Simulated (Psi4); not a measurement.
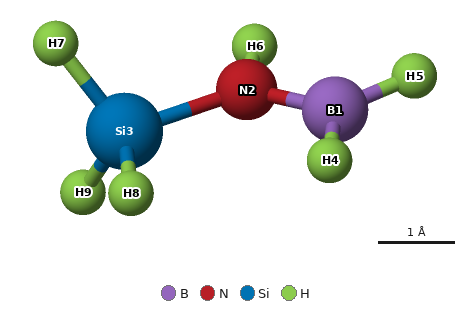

Figure 1. The input geometry (ball-and-stick view, seen at a tilt; atoms are numbered from 1 in the order of the input). Bond lengths as drawn: B–H 1.20 Å, B–N 1.40 Å, H–N 1.01 Å, H–Si 1.48 to 1.49 Å and N–Si 1.75 Å.

# Property calculation, with input and output: BSiNH$_{6}$

BSiNH$_{6}$, SMILES BN[SiH3], computed with PBE0/def2-TZVPP, RKS, dispersion D4 (Psi4 1.11).

The geometry was optimised with PBE0/def2-TZVP.

Input file (input.dat)
```
memory 3.3 GB

molecule mol {
  0 1
  B     -0.804154     0.772663    -1.051138
  N      0.088695     0.603680     0.012101
  Si     0.506250    -0.899844     0.794140
  H     -1.360087    -0.188370    -1.500631
  H     -0.996677     1.869503    -1.492700
  H      0.537343     1.439185     0.362498
  H      1.964205    -1.162968     0.668503
  H     -0.269779    -1.974971     0.137038
  H      0.181178    -0.835762     2.243546
  symmetry c1
}

set {
  basis                def2-TZVPP
  scf_type             df
  dft_radial_points    99
  dft_spherical_points 590
}

energy_value, wavefunction = energy("pbe0-d4", return_wfn=True)
oeprop(wavefunction, "DIPOLE", "MULLIKEN_CHARGES", "LOWDIN_CHARGES", "WIBERG_LOWDIN_INDICES", title="PBE0-D4")
print_variables()
```

Command:
```bash
psi4 -n 2 input.dat output.dat
```

Log
```
Psi4 1.11 release

   => Loading Basis Set <=

    Name: DEF2-TZVPP
    Role: ORBITAL
    Keyword: BASIS

   => PBE0-D4(BJ,EEQ)ATM: Empirical Dispersion <=

        a1 =       0.400856
        a2 =       5.029288
       alp =      16.000000
        s6 =       1.000000
        s8 =       1.200655
        s9 =       1.000000
        ga =       3.000000
        gc =       2.000000
        wf =       6.000000

         ---------------------------------------------------------
                                   SCF
                              RKS Reference
                        2 Threads,   3147 MiB Core
         ---------------------------------------------------------

  ==> Geometry <==

    Molecular point group: c1
    Full point group: C1

    Geometry (in Angstrom), charge = 0, multiplicity = 1:

       Center              X                  Y                   Z               Mass
    ------------   -----------------  -----------------  -----------------  -----------------
         B           -0.916098215906     0.926383310339    -1.241466384860    11.009305360000
         N           -0.023249215906     0.757400310339    -0.178227384860    14.003074004430
         SI           0.394305784094    -0.746123689661     0.603811615140    27.976926534650
         H           -1.472031215906    -0.034649689661    -1.690959384860     1.007825032230
         H           -1.108621215906     2.023223310339    -1.683028384860     1.007825032230
         H            0.425398784094     1.592905310339     0.172169615140     1.007825032230
         H            1.852260784094    -1.009247689661     0.478174615140     1.007825032230
         H           -0.381723215906    -1.821250689661    -0.053290384860     1.007825032230
         H            0.069233784094    -0.682041689661     2.053217615140     1.007825032230

  Running in c1 symmetry.

  Rotational constants: A =      1.14307  B =      0.18442  C =      0.16800 [cm^-1]
  Rotational constants: A =  34268.47057  B =   5528.79755  C =   5036.46211 [MHz]
  Nuclear repulsion =  100.289099207131756

  Charge       = 0
  Multiplicity = 1
  Electrons    = 32
  Nalpha       = 16
  Nbeta        = 16

  ==> Algorithm <==

  SCF Algorithm Type is DF.
  DIIS enabled.
  MOM disabled.
  Fractional occupation disabled.
  Guess Type is SAD.
  Energy threshold   = 1.00e-06
  Density threshold  = 1.00e-06
  Integral threshold = 1.00e-12

  ==> Primary Basis <==

  Basis Set: DEF2-TZVPP
    Blend: DEF2-TZVPP
    Number of shells: 72
    Number of basis functions: 188
    Number of Cartesian functions: 210
    Spherical Harmonics?: true
    Max angular momentum: 3

  ==> DFT Potential <==

   => LibXC <=

    Version 7.1.2

   => Composite Functional: PBE0-D4BJEEQATM <=

    PBE0-d4bjeeqatm Hyb-GGA Exchange-Correlation Functional

    Deriv               =              1
    GGA                 =           TRUE
    Meta                =          FALSE

    Exchange Hybrid     =           TRUE
    MP2 Hybrid          =          FALSE

   => Exchange Functionals <=

    0.7500   Perdew, Burke & Ernzerhof

   => Exact (HF) Exchange <=

    0.2500               HF

   => Correlation Functionals <=

    1.0000   Perdew, Burke & Ernzerhof

   => LibXC Density Thresholds  <==

    XC_HYB_GGA_XC_PBEH:  1.00E-15

   => Molecular Quadrature <=

    Radial Scheme          =       TREUTLER
    Pruning Scheme         =           NONE
    Nuclear Scheme         =       TREUTLER

    Blocking Scheme        =         OCTREE
    BS radius alpha        =              1
    Pruning alpha          =              1
    Radial Points          =             99
    Spherical Points       =            590
    Total Points           =         499870
    Total Blocks           =           3563
    Max Points             =            256
    Max Functions          =            186
    Weights Tolerance      =       1.00E-15

   => Loading Basis Set <=

    Name: (DEF2-TZVPP AUX)
    Role: JKFIT
    Keyword: DF_BASIS_SCF

  ==> Integral Setup <==

  DFHelper Memory: AOs need 0.108 GiB; user supplied 0.262 GiB.
  SCF_SUBTYPE=INCORE selected. In-core MEM_DF algorithm will be used.
  Using in-core AOs.

  ==> MemDFJK: Density-Fitted J/K Matrices <==

    J tasked:                   Yes
    K tasked:                   Yes
    wK tasked:                   No
    Memory [MiB]:               267
    Algorithm:                 Core
    Schwarz Cutoff:           1E-12
    Mask sparsity (%):       3.2877
    Fitting Condition:        1E-10

   => Auxiliary Basis Set <=

  Basis Set: (DEF2-TZVPP AUX)
    Blend: DEF2-UNIVERSAL-JKFIT
    Number of shells: 124
    Number of basis functions: 388
    Number of Cartesian functions: 457
    Spherical Harmonics?: true
    Max angular momentum: 4

  Cached 100.0% of DFT collocation blocks in 2.043 [GiB].

  Minimum eigenvalue in the overlap matrix is 3.4193056307E-04.
  Reciprocal condition number of the overlap matrix is 4.5710238525E-05.
    Using symmetric orthogonalization.

  ==> Pre-Iterations <==

  SCF Guess: Superposition of Atomic Densities via on-the-fly atomic UHF (no occupation information).

   -------------------------
    Irrep   Nso     Nmo
   -------------------------
     A        188     188
   -------------------------
    Total     188     188
   -------------------------

  ==> Iterations <==

                           Total Energy        Delta E     RMS |[F,P]|

   @DF-RKS iter SAD:  -371.88891182553368   -3.71889e+02   0.00000e+00
   @DF-RKS iter   1:  -372.28447280043378   -3.95561e-01   4.27022e-03 DIIS/ADIIS
   @DF-RKS iter   2:  -371.94350377639915    3.40969e-01   5.86192e-03 DIIS/ADIIS
   @DF-RKS iter   3:  -372.54831943687287   -6.04816e-01   8.33606e-04 DIIS/ADIIS
   @DF-RKS iter   4:  -372.55858427823944   -1.02648e-02   2.20324e-04 DIIS/ADIIS
   @DF-RKS iter   5:  -372.55945655519224   -8.72277e-04   5.01938e-05 DIIS
   @DF-RKS iter   6:  -372.55950038158699   -4.38264e-05   8.09173e-06 DIIS
   @DF-RKS iter   7:  -372.55950146419576   -1.08261e-06   1.63144e-06 DIIS
   @DF-RKS iter   8:  -372.55950151379852   -4.96028e-08   3.02719e-07 DIIS
  Energy and wave function converged.

  ==> Post-Iterations <==

   Electrons on quadrature grid:
      Ntotal   =   32.0000022894 ; deviation = 2.289e-06

    Orbital Energies [Eh]
    ---------------------

    Doubly Occupied:

       1A    -66.255971     2A    -14.385883     3A     -6.772288
       4A     -5.336956     5A     -3.671250     6A     -3.670230
       7A     -3.670096     8A     -0.892296     9A     -0.573038
      10A     -0.546457    11A     -0.455413    12A     -0.399639
      13A     -0.384096    14A     -0.362486    15A     -0.326897
      16A     -0.313212

    Virtual:

      17A     -0.006302    18A      0.009694    19A      0.049597
      20A      0.061520    21A      0.061872    22A      0.068217
      23A      0.099272    24A      0.131870    25A      0.143225
      26A      0.151974    27A      0.159713    28A      0.179993
      29A      0.182763    30A      0.208237    31A      0.235490
      32A      0.246244    33A      0.258706    34A      0.301651
      35A      0.303695    36A      0.364041    37A      0.374635
      38A      0.382372    39A      0.409054    40A      0.442960
      41A      0.447821    42A      0.449504    43A      0.485193
      44A      0.506244    45A      0.510565    46A      0.538655
      47A      0.583930    48A      0.616715    49A      0.643207
      50A      0.644425    51A      0.657028    52A      0.688544
      53A      0.733758    54A      0.747098    55A      0.747981
      56A      0.789930    57A      0.815570    58A      0.837990
      59A      0.859125    60A      0.881614    61A      0.906440
      62A      0.920252    63A      0.929829    64A      0.977092
      65A      0.977887    66A      1.008358    67A      1.011268
      68A      1.050985    69A      1.109776    70A      1.120757
      71A      1.135761    72A      1.191248    73A      1.227405
      74A      1.236770    75A      1.250679    76A      1.297378
      77A      1.319170    78A      1.322649    79A      1.343337
      80A      1.359211    81A      1.398264    82A      1.407994
      83A      1.416539    84A      1.437258    85A      1.487558
      86A      1.491745    87A      1.526094    88A      1.566268
      89A      1.583175    90A      1.612870    91A      1.663205
      92A      1.710598    93A      1.743705    94A      1.784613
      95A      1.863386    96A      1.924408    97A      1.972819
      98A      1.982731    99A      2.033849   100A      2.056424
     101A      2.109154   102A      2.127981   103A      2.187354
     104A      2.243506   105A      2.298992   106A      2.428708
     107A      2.515185   108A      2.570843   109A      2.647587
     110A      2.659341   111A      2.731353   112A      2.770418
     113A      2.861169   114A      3.004393   115A      3.029401
     116A      3.102082   117A      3.154847   118A      3.201517
     119A      3.208887   120A      3.248318   121A      3.259729
     122A      3.318160   123A      3.355294   124A      3.362084
     125A      3.378570   126A      3.437355   127A      3.456552
     128A      3.500863   129A      3.537547   130A      3.566105
     131A      3.583157   132A      3.622304   133A      3.645070
     134A      3.664683   135A      3.694773   136A      3.708426
     137A      3.753412   138A      3.784700   139A      3.791605
     140A      3.844744   141A      3.860113   142A      3.890339
     143A      3.917557   144A      3.937508   145A      3.944294
     146A      3.997755   147A      3.998936   148A      4.038301
     149A      4.064995   150A      4.100513   151A      4.139245
     152A      4.188565   153A      4.194851   154A      4.227092
     155A      4.305132   156A      4.309154   157A      4.437889
     158A      4.461334   159A      4.502892   160A      4.515255
     161A      4.558889   162A      4.576727   163A      4.602435
     164A      4.681586   165A      4.705890   166A      4.723125
     167A      4.802411   168A      4.829045   169A      4.886058
     170A      4.897556   171A      4.981355   172A      5.036554
     173A      5.117641   174A      5.301660   175A      5.367394
     176A      5.408864   177A      5.434642   178A      5.529354
     179A      5.597036   180A      5.904982   181A      6.032949
     182A      6.422717   183A      6.778646   184A      6.873383
     185A      7.032026   186A     12.312478   187A     15.951903
     188A     32.499554

    Final Occupation by Irrep:
              A
    DOCC [    16 ]
    NA   [    16 ]
    NB   [    16 ]

  @DF-RKS Final Energy:  -372.55950151379852

   => Energetics <=

    Nuclear Repulsion Energy =            100.2890992071317555
    One-Electron Energy =                -711.4050967409544910
    Two-Electron Energy =                 264.2468106732306410
    DFT Exchange-Correlation Energy =     -25.6859928601281879
    Empirical Dispersion Energy =          -0.0043217930782144
    VV10 Nonlocal Energy =                  0.0000000000000000
    Total Energy =                       -372.5595015137985229

Computation Completed

Properties will be evaluated at   0.000000,   0.000000,   0.000000 [a0]

Properties computed using the SCF density matrix

 Multipole Moments:

 ------------------------------------------------------------------------------------
     Multipole            Electronic (a.u.)      Nuclear  (a.u.)        Total (a.u.)
 ------------------------------------------------------------------------------------

 L = 1.  Multiply by 2.5417464519 to convert [e a0] to [Debye]
 Dipole X            :          0.0559905            0.3053100            0.3613005
 Dipole Y            :          0.9695989           -0.8372886            0.1323103
 Dipole Z            :         -0.1283849            0.5191506            0.3907657
 Magnitude           :                                                    0.5483994

 ------------------------------------------------------------------------------------

	total time  =         41 seconds =       0.68 minutes

Properties will be evaluated at   0.000000,   0.000000,   0.000000 [a0]

Properties computed using the PBE0-D4 density matrix

 Multipole Moments:

 ------------------------------------------------------------------------------------
     Multipole            Electronic (a.u.)      Nuclear  (a.u.)        Total (a.u.)
 ------------------------------------------------------------------------------------

 L = 1.  Multiply by 2.5417464519 to convert [e a0] to [Debye]
 Dipole X            :          0.0559905            0.3053100            0.3613005
 Dipole Y            :          0.9695989           -0.8372886            0.1323103
 Dipole Z            :         -0.1283849            0.5191506            0.3907657
 Magnitude           :                                                    0.5483994

 ------------------------------------------------------------------------------------
  Mulliken Charges: (a.u.)
   Center  Symbol    Alpha    Beta     Spin     Total
       1     B     2.52432  2.52432  0.00000 -0.04864
       2     N     3.60548  3.60548  0.00000 -0.21096
       3    SI     6.84290  6.84290  0.00000  0.31421
       4     H     0.51020  0.51020  0.00000 -0.02040
       5     H     0.51121  0.51121  0.00000 -0.02241
       6     H     0.42137  0.42137  0.00000  0.15725
       7     H     0.53045  0.53045  0.00000 -0.06090
       8     H     0.52369  0.52369  0.00000 -0.04738
       9     H     0.53038  0.53038  0.00000 -0.06076

   Total alpha = 16.00000, Total beta = 16.00000, Total charge =  0.00000

  Lowdin Charges: (a.u.)
   Center  Symbol    Alpha    Beta     Spin     Total
       1     B     2.66413  2.66413  0.00000 -0.32825
       2     N     3.38026  3.38026  0.00000  0.23948
       3    SI     6.79138  6.79138  0.00000  0.41724
       4     H     0.50623  0.50623  0.00000 -0.01246
       5     H     0.50923  0.50923  0.00000 -0.01845
       6     H     0.50840  0.50840  0.00000 -0.01680
       7     H     0.55026  0.55026  0.00000 -0.10053
       8     H     0.53989  0.53989  0.00000 -0.07978
       9     H     0.55022  0.55022  0.00000 -0.10045

  Total alpha = 16.00000, Total beta = 16.00000, Total charge =  0.00000

  Wiberg Bond Indices using Orthogonal Lowdin Orbitals:

  Irrep: 1 Size: 9 x 9

                 1                   2                   3                   4                   5

    1     0.00000000000000     1.73034713765543     0.28855564704065     0.94354750709208     0.95394416988712
    2     1.73034713765543     0.00000000000000     1.17603777294788     0.08913706716116     0.09569575951307
    3     0.28855564704065     1.17603777294788     0.00000000000000     0.02505227144626     0.01352097576477
    4     0.94354750709208     0.08913706716116     0.02505227144626     0.00000000000000     0.05784370518267
    5     0.95394416988712     0.09569575951307     0.01352097576477     0.05784370518267     0.00000000000000
    6     0.22627140859717     1.04237805298752     0.14058508583199     0.01229882769404     0.00881860233962
    7     0.01383009458777     0.04583126424351     0.96983760302776     0.00079785007975     0.00086644073199
    8     0.03106807727830     0.04261232431856     0.95076889825050     0.00398287727380     0.00058896344386
    9     0.01372652016421     0.04600152103510     0.96979407899184     0.00080733228991     0.00086965810943

                 6                   7                   8                   9

    1     0.22627140859717     0.01383009458777     0.03106807727830     0.01372652016421
    2     1.04237805298752     0.04583126424351     0.04261232431856     0.04600152103510
    3     0.14058508583199     0.96983760302776     0.95076889825050     0.96979407899184
    4     0.01229882769404     0.00079785007975     0.00398287727380     0.00080733228991
    5     0.00881860233962     0.00086644073199     0.00058896344386     0.00086965810943
    6     0.00000000000000     0.00327999716362     0.00648425058168     0.00330635206700
    7     0.00327999716362     0.00000000000000     0.03519762266762     0.03824612119928
    8     0.00648425058168     0.03519762266762     0.00000000000000     0.03512014811596
    9     0.00330635206700     0.03824612119928     0.03512014811596     0.00000000000000

  Atomic Valences:

 #  #
 Irrep: 1
      1:    4.201290562302740
      2:    4.268040899862227
      3:    4.534152333301658
      4:    1.133467438219674
      5:    1.132148274972537
      6:    1.443422577262638
      7:    1.107886993701302
      8:    1.105823161930274
      9:    1.107871731972738

  Variable Map:
  ----------------------------------------------------------------------------
  "CURRENT ENERGY"                                  =>    -372.559501513799
  "CURRENT REFERENCE ENERGY"                        =>    -372.559501513799
  "DD SOLVATION ENERGY"                             =>       0.000000000000
  "DFT FUNCTIONAL TOTAL ENERGY"                     =>    -372.555179720720
  "DFT TOTAL ENERGY"                                =>    -372.559501513799
  "DFT VV10 ENERGY"                                 =>       0.000000000000
  "DFT XC ENERGY"                                   =>     -25.685992860128
  "DISPERSION CORRECTION ENERGY"                    =>      -0.004321793078
  "GRID ELECTRONS ALPHA"                            =>      16.000001144700
  "GRID ELECTRONS BETA"                             =>      16.000001144700
  "GRID ELECTRONS TOTAL"                            =>      32.000002289401
  "NUCLEAR REPULSION ENERGY"                        =>     100.289099207132
  "ONE-ELECTRON ENERGY"                             =>    -711.405096740954
  "PBE0-D4(BJ,EEQ)ATM DISPERSION CORRECTION ENERGY" =>      -0.004321793078
  "PCM POLARIZATION ENERGY"                         =>       0.000000000000
  "PE ENERGY"                                       =>       0.000000000000
  "SCF ITERATION ENERGY"                            =>    -372.559501513799
  "SCF ITERATIONS"                                  =>       8.000000000000
  "SCF TOTAL ENERGY"                                =>    -372.559501513799
  "TWO-ELECTRON ENERGY"                             =>     264.246810673231
  "XC GRID RADIAL POINTS"                           =>      99.000000000000
  "XC GRID SPHERICAL POINTS"                        =>     590.000000000000
  "XC GRID TOTAL POINTS"                            =>  499870.000000000000

  Array Variable Map:
  ----------------------------------------------------------------------------
  "CURRENT DIPOLE"                                  =>       0.361300487193 ... 0.390765713176 1 by 3
  "PBE0-D4 DIPOLE"                                  =>       0.361300487193 ... 0.390765713176 1 by 3
  "SCF DIPOLE"                                      =>       0.361300487193 ... 0.390765713176 1 by 3
  "SCF TOTAL ENERGIES"                              =>    -371.888911825534 ... -372.559501513799 1 by 9

    Psi4 run time: 0:00:41.60
```

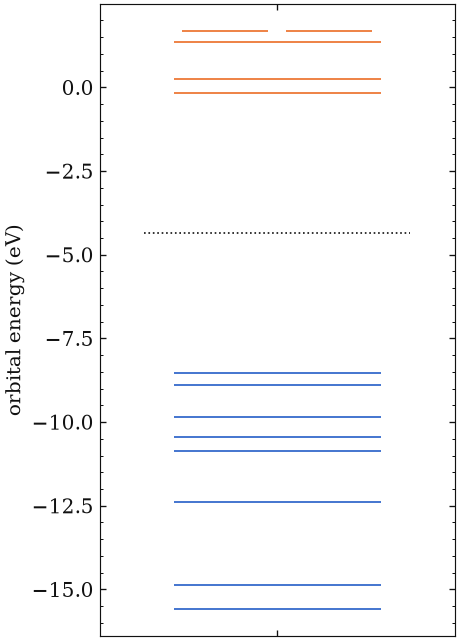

Figure 2. Orbital energies near the frontier; the dotted line parts filled from empty levels, and levels within 0.02 eV of each other stand side by side. Highest filled −8.52 eV, lowest empty −0.17 eV, 8.35 eV apart.

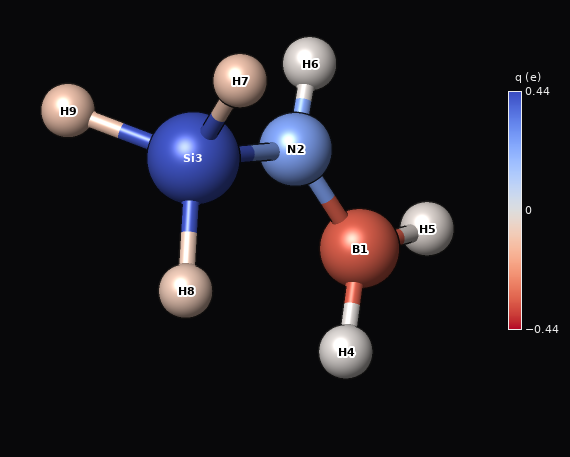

Figure 3. Löwdin charges, as the colour of each atom (ball-and-stick view, seen at a tilt; atoms are numbered from 1 in the order of the input). By element: B −0.33, N +0.24, Si +0.42 and H −0.10 to −0.01 e.

Summary

```tsv
quantity	value
outcome	converged
total energy	−372.559502 hartree
dispersion energy	−0.004322 hartree
basis functions	188
HOMO	−8.52 eV
LUMO	−0.17 eV
dipole moment	1.39 D
hardware	2 threads of Intel Xeon @ 2.50GHz (Skylake/Cascade Lake), 189 GiB of memory available, shared host
wall time	44 s (CPU time 1.7 min)
peak memory	2.5 GiB
```
